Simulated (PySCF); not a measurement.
# Geometry relaxation of H₂O

H₂O, computed with RKS PBE0-D4/def2-TZVP, density fitting (PySCF 2.14.0).

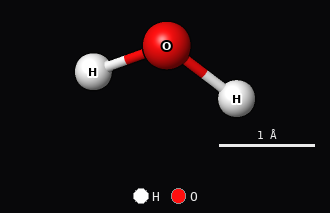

*The starting structure (ball-and-stick view, seen at an oblique angle).*

Bond lengths as drawn: H–O 0.96 to 0.98 Å.

Key numbers

```json
{"quantity": "outcome", "value": "converged"}
{"quantity": "total energy", "value": "−2078.3380 eV"}
{"quantity": "largest force (length of the vector) at the end", "value": "0.001 eV/Å"}
{"quantity": "hardware", "value": "4 threads of Arm Neoverse V2, 23 GiB of memory available, shared host"}
{"quantity": "wall time", "value": "3 s (CPU time 7.6 s)"}
{"quantity": "peak memory", "value": "0.42 GiB"}
```

Input file
```python
import json, numpy as np
from pyscf import gto, scf, dft, mp, cc
EV, BOHR = 27.211386245988, 0.529177210903
mol = gto.M(atom="""
H -1.230167 -0.187528 -1.212300
O -2.064644 0.107349 -0.780207
H -2.644433 -0.657163 -0.753055
""", basis="def2-tzvp", charge=0, spin=0, max_memory=8670, verbose=0)
def mean_field(mol, dm=None):
    mf = dft.RKS(mol, xc="pbe0").density_fit()
    mf.conv_tol = 1e-9; mf.grids.level = 4
    mf.kernel(dm0=dm)
    if not mf.converged: mf = mf.newton().run(mf.mo_coeff, mf.mo_occ)
    assert mf.converged
    return mf
def d4(mol):
    from pyscf.dispersion.dftd4 import DFTD4Dispersion
    real = gto.M(atom=[(mol.atom_pure_symbol(i), mol.atom_coord(i)) for i in range(3)], unit='B', charge=mol.charge, spin=None, basis='def2-svp', verbose=0)
    r = DFTD4Dispersion(real, xc="pbe0", atm=True).get_dispersion(grad=True); return r["energy"], r["gradient"]
def energy_and_gradient(mol, dm=None):
    mf = mean_field(mol, dm); e, g = d4(mol)
    return mf, (mf.e_tot + e) * EV, (mf.nuc_grad_method().kernel()[:3] + g) * EV / BOHR
out = {}
# rational-function steps on a BFGS-updated Hessian; the first Hessian (eV/A^2) comes from GFN2-xTB
H = np.load("h0.npy"); x = mol.atom_coords(unit="A").ravel(); dm = old = None; trust = 0.2; steps = []
for it in range(90):
    mol.set_geom_(x.reshape(-1, 3), unit="A"); mf, e, g = energy_and_gradient(mol, dm); g = g.ravel(); dm = mf.make_rdm1()
    print(f"relax step {it + 1}: E = {e:.6f} eV, largest force component {abs(g).max():.4f} eV/A", flush=True); steps.append([e, x.reshape(-1, 3).tolist(), (-g).reshape(-1, 3).tolist()])
    if abs(g).max() < 0.008: out['converged'] = True; break
    if old is not None:
        s, z = x - old[0], g - old[1]
        if s @ z > 1e-8: H = H + np.outer(z, z) / (s @ z) - np.outer(H @ s, H @ s) / (s @ H @ s)
        trust = max(0.03, trust / 2) if e > old[2] + 1e-4 else min(0.35, trust * 1.3)
    w, V = np.linalg.eigh(H); w = np.maximum(abs(w), 0.08); f = V.T @ g; M = np.diag(np.append(w, 0.0)); M[-1, :-1] = M[:-1, -1] = f
    dx = V @ (-f / (w - np.linalg.eigvalsh(M)[0])); big = np.linalg.norm(dx.reshape(-1, 3), axis=1).max(); dx *= min(1, trust / big)
    old = (x, g, e); x = x + dx
out.update(energy=e, forces=steps[-1][2], positions=steps[-1][1], steps=steps)
out['s2'] = mf.spin_square()[0]; out['nelec'] = mol.nelec
print(f"Total energy {out['energy']:.6f} eV, <S^2> {out['s2']:.4f}")
json.dump(out, open("out.json", "w"), default=float)
```

Run as:
```bash
OMP_NUM_THREADS=4 python run.py
```

Log
```
relax step 1: E = -2078.319268 eV, largest force component 1.1438 eV/A
relax step 2: E = -2078.336629 eV, largest force component 0.3452 eV/A
relax step 3: E = -2078.337814 eV, largest force component 0.1119 eV/A
relax step 4: E = -2078.338003 eV, largest force component 0.0417 eV/A
relax step 5: E = -2078.338025 eV, largest force component 0.0109 eV/A
relax step 6: E = -2078.338026 eV, largest force component 0.0004 eV/A
```

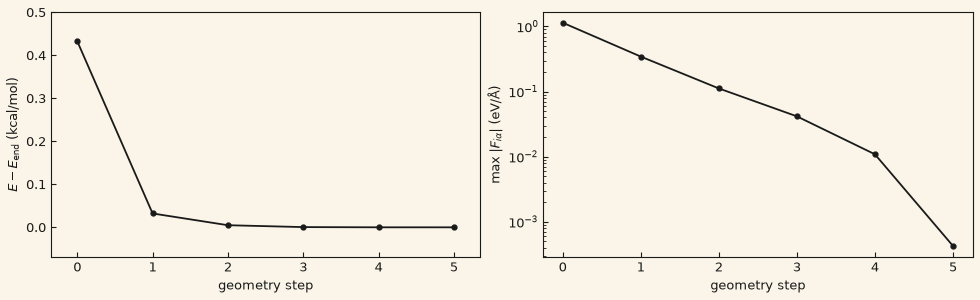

*Progress of the relaxation, step by step (the first geometry is step 0 here and step 1 in the log).*

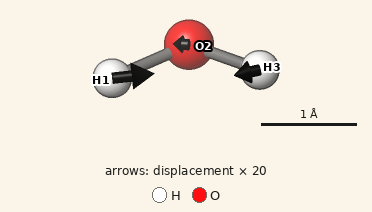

*The starting structure with the displacements as black arrows, magnified 20 times (ball-and-stick view, seen at a tilt). The two geometries are laid on each other by the best rigid fit.*

The atom that moves furthest after the best rigid fit is H1 (0.023 Å). Largest moves by element: H 0.023 Å, O 0.009 Å. Among the contacts that change: H1–O2 0.985 → 0.960 Å. The energy falls by 0.43 kcal/mol in 5 geometry steps. The largest force component goes from 1.1 to 0.00043 eV/Å. (Atoms are counted from 1 in the order of the input.)

```
Total energy -2078.338026 eV, <S^2> 0.0000
```

Trajectory as extended XYZ (Å, eV, eV/Å), 6 frames, from step=1 to step=6
```
3
Properties=species:S:1:pos:R:3:forces:R:3 step=1 energy=-2078.31927
H    -1.2302   -0.1875   -1.2123   -1.1438   0.2405   0.5462
O    -2.0646    0.1073   -0.7802    1.0058  -0.1870  -0.4734
H    -2.6444   -0.6572   -0.7531    0.1380  -0.0535  -0.0728
3
Properties=species:S:1:pos:R:3:forces:R:3 step=2 energy=-2078.33663
H    -1.2549   -0.1918   -1.2032    0.3325  -0.1145  -0.1713
O    -2.0543    0.1114   -0.7835   -0.3452   0.0815   0.1673
H    -2.6299   -0.6567   -0.7590    0.0128   0.0331   0.0040
3
Properties=species:S:1:pos:R:3:forces:R:3 step=3 energy=-2078.33781
H    -1.2520   -0.2318   -1.2151   -0.1119   0.0561   0.0624
O    -2.0399    0.1189   -0.7882    0.0943  -0.0857  -0.0634
H    -2.6473   -0.6236   -0.7424    0.0176   0.0296   0.0010
3
Properties=species:S:1:pos:R:3:forces:R:3 step=4 energy=-2078.33800
H    -1.2513   -0.1864   -1.2043    0.0232  -0.0131  -0.0135
O    -2.0589    0.1105   -0.7810   -0.0070   0.0417   0.0147
H    -2.6291   -0.6603   -0.7608   -0.0162  -0.0285  -0.0013
3
Properties=species:S:1:pos:R:3:forces:R:3 step=5 energy=-2078.33803
H    -1.2514   -0.1808   -1.2037    0.0063  -0.0040  -0.0038
O    -2.0610    0.1100   -0.7789   -0.0109   0.0002   0.0046
H    -2.6271   -0.6648   -0.7635    0.0046   0.0039  -0.0008
3
Properties=species:S:1:pos:R:3:forces:R:3 step=6 energy=-2078.33803
H    -1.2517   -0.1804   -1.2041   -0.0002   0.0003   0.0002
O    -2.0611    0.1102   -0.7784    0.0004  -0.0002  -0.0003
H    -2.6269   -0.6647   -0.7634   -0.0003   0.0000   0.0001
```
